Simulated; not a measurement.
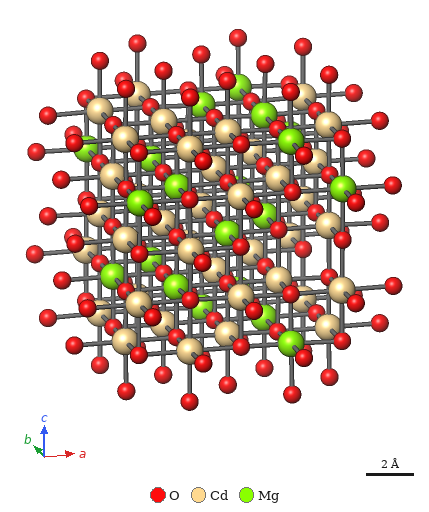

Starting structure of crystalline O32Cd20Mg12 (a generated structure, set up in P1). The picture is a ball-and-stick view of the cell of the calculation (origin shifted), seen slightly off an axis.

Method: DFT, PBEsol, PAW, plane waves.

(plane-wave cutoff 420 eV; k-point mesh 1 × 1 × 1; mesh shifted by (0.25, 0.25, 0.25); no spin polarisation; cell relaxed at fixed shape; force threshold 0.03 eV/Å; at most 80 steps)

```
CELL_PARAMETERS angstrom
9.01926 0.00000 0.00000
0.00000 9.01926 0.00000
0.00000 0.00000 9.01926
ATOMIC_POSITIONS crystal
O 0.25288 0.99920 0.00184
O 0.24613 0.00187 0.49652
O 0.24608 0.50141 0.99861
O 0.25028 0.49883 0.50141
O 0.74690 0.99676 0.00145
O 0.75098 0.00158 0.50313
O 0.74750 0.49978 0.00019
O 0.75042 0.50345 0.50158
O 0.00056 0.24905 0.00025
O 0.99891 0.25121 0.50152
O 0.00132 0.75183 0.00080
O 0.00077 0.75298 0.49796
O 0.50162 0.25189 0.00258
O 0.49990 0.25149 0.49705
O 0.50164 0.75069 0.99852
O 0.50144 0.75228 0.50137
O 0.00163 0.00170 0.25423
O 0.99988 0.00279 0.74870
O 0.99987 0.50246 0.25220
O 0.99784 0.50110 0.75086
O 0.49775 0.99859 0.24903
O 0.50013 0.99806 0.74926
O 0.50111 0.49637 0.25277
O 0.49900 0.50031 0.74963
O 0.24618 0.25299 0.24571
O 0.25081 0.25220 0.74864
O 0.24596 0.75173 0.24836
O 0.24563 0.74886 0.75211
O 0.74854 0.25052 0.25256
O 0.74921 0.24617 0.75005
O 0.74982 0.74865 0.25636
O 0.74719 0.75150 0.75365
Cd 0.99794 0.99824 0.99881
Cd 0.00045 0.00090 0.50062
Cd 0.99982 0.50228 0.00010
Cd 0.00377 0.49646 0.49908
Cd 0.49750 0.00141 0.49999
Cd 0.50000 0.49962 0.99967
Cd 0.25045 0.24980 0.00290
Cd 0.25144 0.25312 0.50006
Cd 0.25411 0.74935 0.00052
Cd 0.25053 0.75271 0.50372
Cd 0.74894 0.00045 0.25105
Cd 0.75272 0.99700 0.74725
Cd 0.75039 0.50016 0.25056
Cd 0.74986 0.49981 0.75076
Cd 0.00200 0.25436 0.24855
Cd 0.99854 0.75383 0.75032
Cd 0.49604 0.25082 0.24941
Cd 0.49807 0.24955 0.75335
Cd 0.50041 0.75057 0.25515
Cd 0.50055 0.75064 0.74780
Mg 0.50219 0.99836 0.00102
Mg 0.50312 0.50390 0.50360
Mg 0.75201 0.24953 0.99569
Mg 0.74775 0.25113 0.50100
Mg 0.75380 0.74845 0.00150
Mg 0.75105 0.74534 0.50159
Mg 0.24754 0.00162 0.25288
Mg 0.24784 0.99567 0.75101
Mg 0.24525 0.50403 0.24734
Mg 0.25044 0.49996 0.75090
Mg 0.99942 0.24711 0.74893
Mg 0.00250 0.74686 0.24948
```

Question: Predict the outcome.

Answer: O20 moves most relative to the cell: 0.23 Å along [2 −1 0]. By element the largest moves are O 0.23 Å, Mg 0.09 Å, Cd 0.06 Å. The drawn cell changes as follows: a = b = c 9.019 → 9.085 Å (+0.7 %); the volume changes by +2.2 %. Among the contacts that change: O15–Cd41 2.233 → 2.458 Å, O23–Mg61 2.309 → 2.091 Å, O20–Cd46 2.237 → 2.455 Å, O14–Cd40 2.241 → 2.458 Å. Bond angles that change, for instance: Cd50–O24–Cd52 179.5° → 169.0°, Cd49–O14–Cd50 178.6° → 169.0°, O13–Mg53–O15 179.7° → 170.3°. The space group (tolerance 0.01 Å) goes from P1 (No. 1) to C222 (No. 21). The energy falls by 61.2 meV per atom in 8 geometry steps. The largest force component goes from 1.5 to 0.004 eV/Å. The pressure goes from 6.23 to 0.00 GPa. The run took 9.4 s on 1 × NVIDIA GB300 Max-Q with 8 threads of Arm Neoverse-V2, peak memory 2 GiB.

History of the run:

```json
{"step": "0", "E − E(0), meV/atom": "0.00", "largest force component, eV/Å": "1.4906", "pressure, GPa": "6.23"}
{"step": "1", "E − E(0), meV/atom": "-44.78", "largest force component, eV/Å": "0.7654", "pressure, GPa": "-1.38"}
{"step": "2", "E − E(0), meV/atom": "-59.95", "largest force component, eV/Å": "0.0708", "pressure, GPa": "-0.38"}
{"step": "3", "E − E(0), meV/atom": "-60.18", "largest force component, eV/Å": "0.0442", "pressure, GPa": "0.04"}
{"step": "4", "E − E(0), meV/atom": "-60.18", "largest force component, eV/Å": "0.0387", "pressure, GPa": "-0.01"}
{"step": "5", "E − E(0), meV/atom": "-60.20", "largest force component, eV/Å": "0.0043", "pressure, GPa": "0.00"}
{"step": "6", "E − E(0), meV/atom": "-61.19", "largest force component, eV/Å": "0.0043", "pressure, GPa": "0.13"}
{"step": "7", "E − E(0), meV/atom": "-61.16", "largest force component, eV/Å": "0.0040", "pressure, GPa": "0.00"}
{"step": "8", "E − E(0), meV/atom": "-61.16", "largest force component, eV/Å": "0.0040", "pressure, GPa": "0.00"}
```

The end point in the same view:

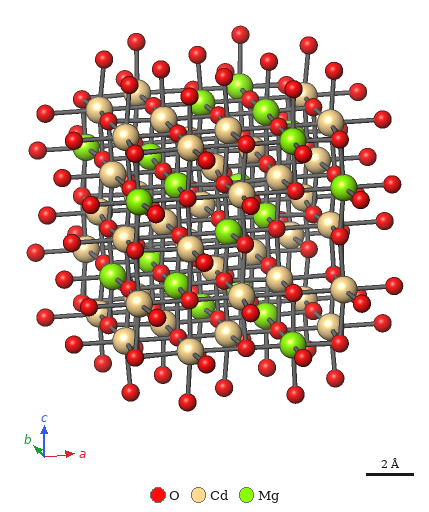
